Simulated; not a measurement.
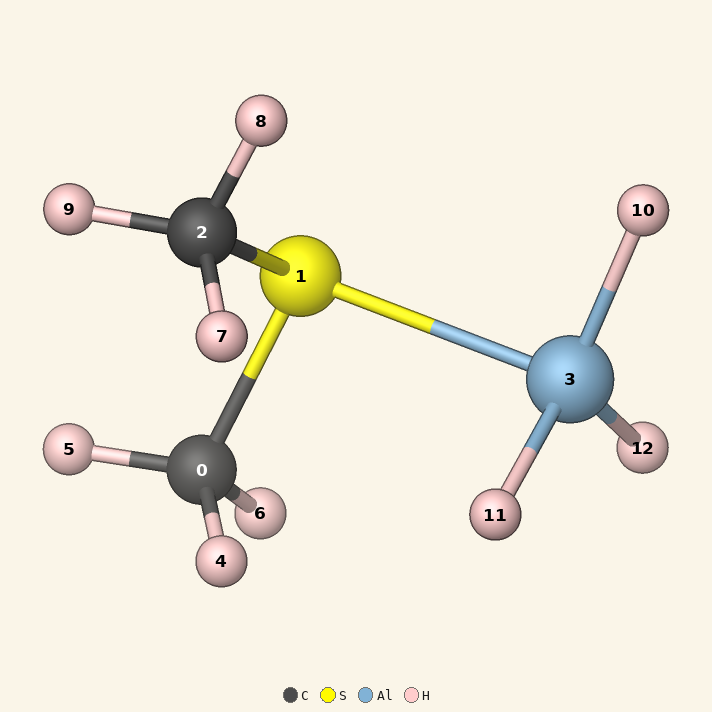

The structure as it stands in the input. Atoms are numbered from 0, in the order of the input.

Input:

```yaml
crystal:
  periodic: [false, false, false]
  atoms:
    - {symbol: C, position_ang: [-0.617171, 1.481461, -0.487779]}
    - {symbol: S, position_ang: [0.651144, 0.225947, -0.684784]}
    - {symbol: C, position_ang: [1.362910, 0.207000, 0.963574]}
    - {symbol: Al, position_ang: [-0.721887, -1.788441, -0.578832]}
    - {symbol: H, position_ang: [-1.290423, 1.205581, 0.324511]}
    - {symbol: H, position_ang: [-0.152806, 2.449488, -0.299914]}
    - {symbol: H, position_ang: [-1.173796, 1.518879, -1.423800]}
    - {symbol: H, position_ang: [0.586980, -0.001669, 1.700859]}
    - {symbol: H, position_ang: [2.103040, -0.592593, 0.979590]}
    - {symbol: H, position_ang: [1.850359, 1.160454, 1.166706]}
    - {symbol: H, position_ang: [0.438137, -2.885590, -0.493580]}
    - {symbol: H, position_ang: [-1.474804, -1.403332, 0.788726]}
    - {symbol: H, position_ang: [-1.541385, -1.611985, -1.940379]}
basis:
  gaussian: {orbitals: def2-SVP}
hamiltonian: {xc: {name: revPBE}, dispersion: d4}
md: {timestep: 0.5 fs, n_steps: 50, ensemble: nve, temperature: 1500, initial_velocities: maxwell_boltzmann, seed: 82}
```

Command:

```sh
dft run in.yaml --threads 4 --pin off --events-out ev --progress --plain --max-ram 10444MiB
```

Output (its end):

```
mean field -19640.44093941 eV, -721.7728917544 hartree, gradient 2.2e-5 eV, S^2 0.000000; 1 other end points of the search recorded, 0 dependent functions left out
the calculation of the forces begins
reference -19640.44099247 eV, -721.7728937042 hartree; 25, 25 occupied and 84, 84 virtual orbitals, 1236 factors
md step    50: t =    25.00 fs  T =   702.9 K  F+E_penalty+E_count = -19641.31231167 eV  E_kin = 0.999488 eV  conserved = -19640.31282406 eV  (28 SCF iters, 3 dispersion substeps)
Total energy: -19641.31236473 eV, -721.8049160441 hartree
Atom 0 at    -0.798879     1.289428    -0.525315 Å, force     1.562020     1.027272     3.968940 eV/Å
Atom 1 at     0.706719     0.146422    -0.696937 Å, force     0.333690     1.220237     1.118544 eV/Å
Atom 2 at     1.452922     0.272086     1.022267 Å, force    -1.619039     0.736767     0.207134 eV/Å
Atom 3 at    -0.709351    -1.651357    -0.567261 Å, force    -1.556697    -0.302002    -2.182516 eV/Å
Atom 4 at    -1.745490     0.835148    -0.095617 Å, force     1.059565     0.096275    -0.065411 eV/Å
Atom 5 at    -0.441954     2.292952     0.042210 Å, force    -0.690219    -2.050706    -1.003117 eV/Å
Atom 6 at    -0.922517     1.489327    -1.519436 Å, force    -0.825094     0.970476    -3.289484 eV/Å
Atom 7 at     0.661712    -0.056977     1.774167 Å, force     0.706150     0.144057    -0.680884 eV/Å
Atom 8 at     2.323585    -0.374025     1.054133 Å, force     0.589401    -0.390787     0.009122 eV/Å
Atom 9 at     1.712913     1.344156     1.215102 Å, force     0.093936    -0.442428    -0.137796 eV/Å
Atom 10 at    -0.570234    -3.164087    -0.903028 Å, force     0.636484    -0.666446    -0.277632 eV/Å
Atom 11 at    -1.115571    -1.381348     0.842009 Å, force    -0.568140     0.380345     1.861235 eV/Å
Atom 12 at    -1.567668    -0.773324    -1.782116 Å, force     0.277944    -0.723060     0.471865 eV/Å
Dipole moment:     0.569115     0.823786     0.373284 e Å
```

The run converged.

Time and hardware: a run of the calculation behind this (13 atoms in its input) took 49 s of wall time on 4 threads of Arm Neoverse V2. The host was shared, and the program was a development build.
